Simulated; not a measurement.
**BH₄O₂: geometry relaxation (part 1 of 2)**

System: BH₄O₂, multiplicity 2.
Method: UHF/def2-SVP.

The input holds or restrains some coordinates. It belongs to a series of runs on one base structure; here: pulled along the bonds that form and break, towards end B.

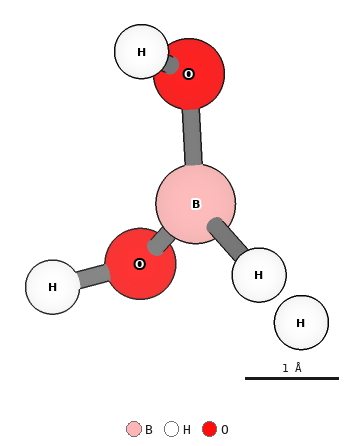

**Figure 1.** The starting structure (ball-and-stick view, seen at a tilt). Bond lengths as drawn: B–H 1.44 Å, B–O 1.41 Å and H–O 1.01 Å.

Input
```yaml
crystal:
  periodic: [false, false, false]
  atoms:
    - { symbol: B, position_ang: [0.0, 0.0, 0.0] }
    - { symbol: H, position_ang: [0.0, 0.0, 1.44] }
    - { symbol: O, position_ang: [1.2211, 0.0, -0.705] }
    - { symbol: H, position_ang: [1.5209, -0.9519, -0.8599] }
    - { symbol: O, position_ang: [-1.2211, 0.0, -0.705] }
    - { symbol: H, position_ang: [-1.7308, -0.8467, -0.4965] }
    - { symbol: H, position_ang: [0.0, 0.0, 2.4] }
magnetization:
  spin_polarized: true
  initial_magnetization: 1
basis:
  gaussian: { orbitals: def2-SVP }
hamiltonian:
  xc: hf
relax:
  f_tol: 0.15
  max_steps: 25
  restrain:
    - { distance: [1, 6], at: 0.66, k: 30.0 }
    - { distance: [0, 1], at: 2.39, k: 30.0 }
output:
  orbitals: {}
```

Hardware: 1 thread of Arm Neoverse V1, 24 GiB of memory available, shared host.

Launch command:
```bash
dft run input.yaml --threads 1 --pin off --max-ram 2048MiB --backend cpu --events-out ev --progress --plain --runs-dir out
```

Log
```
The last accepted step is kept in [file] (removed where the run ends without a failure and the disk answers)
Engine: dft, aarch64-unknown-linux-gnu
Functional definition: HF
  exchange = exact_x
  correlation = 0
663 factors; integrals over basis functions are off by at most 4.2e-4 eV
mean field evaluation 1: about -4800.1555 eV, gradient 2.9e1 eV
mean field evaluation 2: about -4800.2425 eV, gradient 2.9e1 eV
mean field evaluation 4: about -4803.9517 eV, gradient 2.8e0 eV
mean field evaluation 8: about -4804.0865 eV, gradient 1.8e-1 eV
mean field -4804.08712871 eV, -176.5469456530 hartree, gradient 1.2e-5 eV, S^2 0.777780; 0 other end points of the search recorded, 0 dependent functions left out
the calculation of the forces begins
reference -4804.08712871 eV, -176.5469456530 hartree; 13, 12 occupied and 49, 50 virtual orbitals, 663 factors
relax step   1: F+E_penalty+E_count = -4804.08712871 eV  Δ(F+E_penalty+E_count) = +0.000e0 eV  max|allowed force component| = 2.915e0 eV/Å  E_restraint = 14.88750000 eV  max|allowed force component, restraints' pulls added| = 3.650e1 eV/Å  Δτ_max = 0.0000 Å  (48 SCF iters, accepted)
  distance H 1 - H 6 = 0.9600 Å
  distance B 0 - H 1 = 1.4400 Å
these checks for a lower state are left out or cut short: starts, cluster_reference, orbital_swaps, neighbouring_geometries, increment
663 factors; integrals over basis functions are off by at most 5.3e-4 eV
mean field evaluation 16: about -4803.1073 eV, gradient 1.0e1 eV
mean field -4804.41510795 eV, -176.5589986677 hartree, gradient 2.7e-5 eV, S^2 0.764004; 0 other end points of the search recorded, 0 dependent functions left out
[... from here on the field's lines of each further geometry are left out, up to the last ...]
relax step   2: F+E_penalty+E_count = -4804.41510795 eV  Δ(F+E_penalty+E_count) = -3.280e-1 eV  max|allowed force component| = 1.707e0 eV/Å  E_restraint = 5.62878189 eV  max|allowed force component, restraints' pulls added| = 2.101e1 eV/Å  Δτ_max = 0.1948 Å  (52 SCF iters, accepted)
relax step   3: F+E_penalty+E_count = -4804.16755074 eV  Δ(F+E_penalty+E_count) = +2.476e-1 eV  max|allowed force component| = 6.893e0 eV/Å  E_restraint = 0.90919136 eV  max|allowed force component, restraints' pulls added| = 7.611e0 eV/Å  Δτ_max = 0.1946 Å  (48 SCF iters, accepted)
relax step   4: F+E_penalty+E_count = -4804.81991485 eV  Δ(F+E_penalty+E_count) = -6.524e-1 eV  max|allowed force component| = 2.021e0 eV/Å  E_restraint = 0.08456368 eV  max|allowed force component, restraints' pulls added| = 1.907e0 eV/Å  Δτ_max = 0.1949 Å  (44 SCF iters, accepted)
relax step   5: F+E_penalty+E_count = -4805.29928538 eV  Δ(F+E_penalty+E_count) = -4.794e-1 eV  max|allowed force component| = 1.474e0 eV/Å  E_restraint = 0.05095800 eV  max|allowed force component, restraints' pulls added| = 1.042e0 eV/Å  Δτ_max = 0.2000 Å  (50 SCF iters, accepted)
relax step   6: F+E_penalty+E_count = -4805.55645527 eV  Δ(F+E_penalty+E_count) = -2.572e-1 eV  max|allowed force component| = 1.429e0 eV/Å  E_restraint = 0.07129144 eV  max|allowed force component, restraints' pulls added| = 1.429e0 eV/Å  Δτ_max = 0.2000 Å  (49 SCF iters, accepted)
relax step   7: F+E_penalty+E_count = -4805.74875389 eV  Δ(F+E_penalty+E_count) = -1.923e-1 eV  max|allowed force component| = 1.271e0 eV/Å  E_restraint = 0.05228737 eV  max|allowed force component, restraints' pulls added| = 6.464e-1 eV/Å  Δτ_max = 0.1999 Å  (48 SCF iters, accepted)
relax step   8: F+E_penalty+E_count = -4805.76338759 eV  Δ(F+E_penalty+E_count) = -1.463e-2 eV  max|allowed force component| = 1.376e0 eV/Å  E_restraint = 0.04148990 eV  max|allowed force component, restraints' pulls added| = 2.087e-1 eV/Å  Δτ_max = 0.1338 Å  (39 SCF iters, accepted)
relax step   9: F+E_penalty+E_count = -4805.77275172 eV  Δ(F+E_penalty+E_count) = -9.364e-3 eV  max|allowed force component| = 1.410e0 eV/Å  E_restraint = 0.04176735 eV  max|allowed force component, restraints' pulls added| = 3.672e-2 eV/Å  Δτ_max = 0.0380 Å  (44 SCF iters, accepted)
relax step  10: F+E_penalty+E_count = -4805.79181163 eV  Δ(F+E_penalty+E_count) = -1.906e-2 eV  max|allowed force component| = 9.330e-1 eV/Å  E_restraint = 0.17067303 eV  max|allowed force component, restraints' pulls added| = 3.841e0 eV/Å  Δτ_max = 0.1635 Å  (42 SCF iters, rejected (line search))
relax step  11: F+E_penalty+E_count = -4805.79165850 eV  Δ(F+E_penalty+E_count) = -1.891e-2 eV  max|allowed force component| = 8.928e-1 eV/Å  E_restraint = 0.06536564 eV  max|allowed force component, restraints' pulls added| = 1.027e0 eV/Å  Δτ_max = 0.0802 Å  (44 SCF iters, rejected (line search))
relax step  12: F+E_penalty+E_count = -4805.77983352 eV  Δ(F+E_penalty+E_count) = -7.082e-3 eV  max|allowed force component| = 1.298e0 eV/Å  E_restraint = 0.04759879 eV  max|allowed force component, restraints' pulls added| = 2.913e-1 eV/Å  Δτ_max = 0.0391 Å  (43 SCF iters, accepted)
relax step  13: F+E_penalty+E_count = -4805.77575158 eV  Δ(F+E_penalty+E_count) = +4.082e-3 eV  max|allowed force component| = 1.534e0 eV/Å  E_restraint = 0.04098714 eV  max|allowed force component, restraints' pulls added| = 1.628e-2 eV/Å  Δτ_max = 0.0702 Å  (44 SCF iters, accepted)
relax step  14: F+E_penalty+E_count = -4805.79964652 eV  Δ(F+E_penalty+E_count) = -2.389e-2 eV  max|allowed force component| = 7.615e-1 eV/Å  E_restraint = 0.15305880 eV  max|allowed force component, restraints' pulls added| = 3.404e0 eV/Å  Δτ_max = 0.1466 Å  (43 SCF iters, rejected (line search))
the calculation of the forces begins
reference -4805.77593423 eV, -176.6090081111 hartree; 13, 12 occupied and 49, 50 virtual orbitals, 663 factors
relax step  15: F+E_penalty+E_count = -4805.77593423 eV  Δ(F+E_penalty+E_count) = -1.827e-4 eV  max|allowed force component| = 1.526e0 eV/Å  E_restraint = 0.04126341 eV  max|allowed force component, restraints' pulls added| = 4.177e-2 eV/Å  Δτ_max = 0.0275 Å  (44 SCF iters, accepted)
  distance H 1 - H 6 = 0.7116 Å
  distance B 0 - H 1 = 2.3993 Å
663 factors; integrals over basis functions are off by at most 2.9e-4 eV
mean field evaluation 160: about -4805.7759 eV, gradient 1.5e-5 eV
```

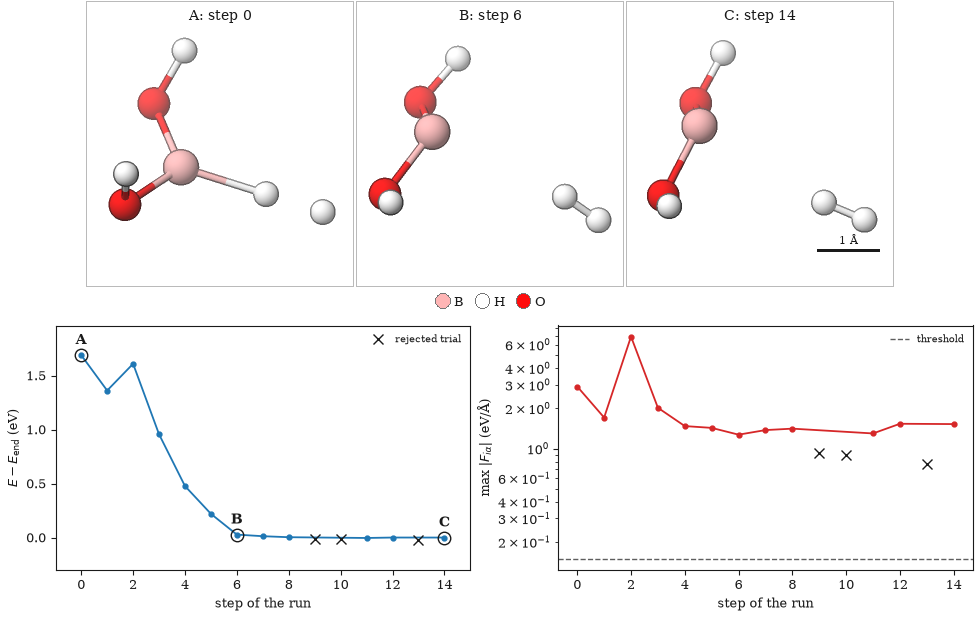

**Figure 2.** Frames of the restrained relaxation (ball-and-stick view, seen at a tilt) above the curves, on which the letters mark them (the first geometry is step 0 here and step 1 in the log).

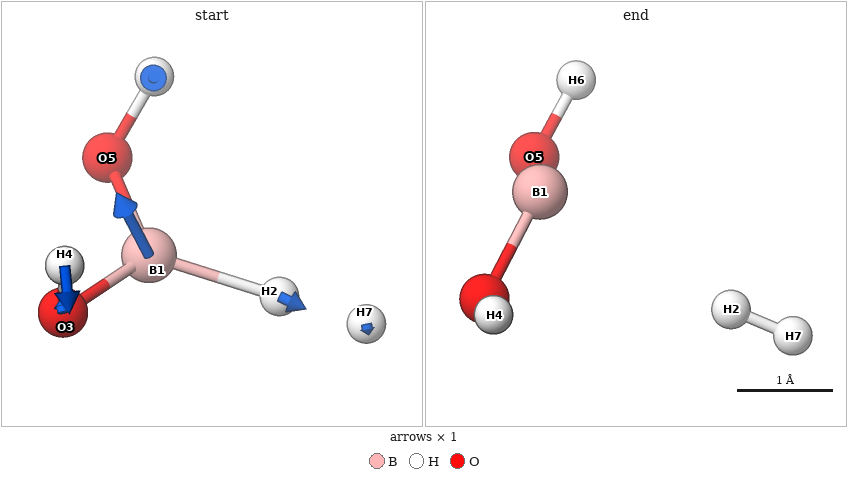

**Figure 3.** Before (left) and after (right) the restrained relaxation, at one scale (ball-and-stick view, seen at a tilt). The blue arrows give the displacements, at true length. The largest move after the best rigid fit is that of B1, 0.87 Å. Largest moves by element: B 0.87 Å, H 0.52 Å, O 0.15 Å. Distances before and after: B1–H2 1.440 → 2.399 Å, H2–H7 0.960 → 0.712 Å, B1–O3 1.410 → 1.340 Å, O3–H4 1.010 → 0.944 Å. New bonds form: H2–H7 (0.96 → 0.71 Å). Among the angles that change: B1–O3–H4 109.5° → 114.6°, B1–O5–H6 109.5° → 114.6°. The energy falls by 1.689 eV in 14 geometry steps. Largest force component: 2.9 eV/Å at the start, 1.5 eV/Å at the end. The line search rejected the trial steps at points 9, 10, 13 (counted from 0) and went back. (Atoms are counted from 1 in the order of the input.)

```
mean field -4805.77593423 eV, -176.6090081111 hartree, gradient 2.0e-5 eV, S^2 0.752939; 1 other end points of the search recorded, 0 dependent functions left out
the calculation of the forces begins
reference -4805.77593423 eV, -176.6090081111 hartree; 13, 12 occupied and 49, 50 virtual orbitals, 663 factors
Total energy: -4805.77593423 eV, -176.6090081111 hartree
Atom 0 at    -0.074301    -0.662010    -0.548222 Å, force    -0.011345    -0.032899    -0.276718 eV/Å
Atom 1 at     0.066092    -0.020395     1.759439 Å, force     0.002101    -0.083397    -1.244021 eV/Å
Atom 2 at     1.099501    -0.056160    -0.771386 Å, force    -0.002695    -0.038150     0.001763 eV/Å
Atom 3 at     1.854778    -0.610815    -0.661118 Å, force    -0.017126     0.015897    -0.001182 eV/Å
Atom 4 at    -1.229812     0.003566    -0.674028 Å, force    -0.011758    -0.040613    -0.000187 eV/Å
Atom 5 at    -2.000608    -0.511459    -0.497684 Å, force     0.023492     0.019622    -0.005201 eV/Å
Atom 6 at     0.074450     0.058673     2.466599 Å, force     0.017331     0.159539     1.525545 eV/Å
Dipole moment:    -0.006739    -0.428296     0.116676 e Å
```

Trajectory as extended XYZ (Å, eV, eV/Å), 15 frames, from step=1 to step=15
```
7
Properties=species:S:1:pos:R:3:forces:R:3 step=1 energy=-4804.08713
B     0.0000    0.0000    0.0000   -0.0508  -0.0393  -2.2461
H     0.0000    0.0000    1.4400   -0.0047  -0.0746  -1.0043
O     1.2211    0.0000   -0.7050   -0.8924  -2.7544   0.8492
H     1.5209   -0.9519   -0.8599   -0.7642   2.9148   0.3658
O    -1.2211    0.0000   -0.7050    0.5212  -2.8791   1.6463
H    -1.7308   -0.8467   -0.4965    1.1918   2.8120  -0.4247
H     0.0000    0.0000    2.4000   -0.0009   0.0207   0.8137
7
Properties=species:S:1:pos:R:3:forces:R:3 step=2 energy=-4804.41511
B    -0.0013   -0.0018   -0.1511   -0.1371  -0.2852  -0.3013
H    -0.0001   -0.0010    1.6348    0.0055  -0.0210  -0.1635
O     1.2324   -0.0131   -0.7251   -0.2387  -1.3340  -0.5202
H     1.5192   -0.9371   -0.8596   -0.2186   1.5249   0.0778
O    -1.2346   -0.0157   -0.7263    0.0101  -1.6201  -0.2917
H    -1.7255   -0.8302   -0.4955    0.5791   1.7072  -0.1495
H     0.0000    0.0003    2.3964   -0.0004   0.0282   1.3485
7
Properties=species:S:1:pos:R:3:forces:R:3 step=3 energy=-4804.16755
B    -0.0054   -0.0098   -0.3155   -0.2000  -0.5163   2.6647
H     0.0008    0.0004    1.8294    0.0150  -0.0131  -5.9483
O     1.2401   -0.0222   -0.7699    0.5666   0.0078  -1.7078
H     1.5261   -0.9253   -0.8644    0.2804   0.2379  -0.0853
O    -1.2464   -0.0331   -0.7765   -0.6938  -0.4720  -1.9836
H    -1.7251   -0.8099   -0.4950    0.0377   0.7196   0.1670
H     0.0000    0.0012    2.4655   -0.0060   0.0361   6.8933
```

Time and hardware: the run behind this (7 atoms in its input) needed 12 s (wall time) on one thread of Arm Neoverse V1. The machine was shared, and the program was a development build.
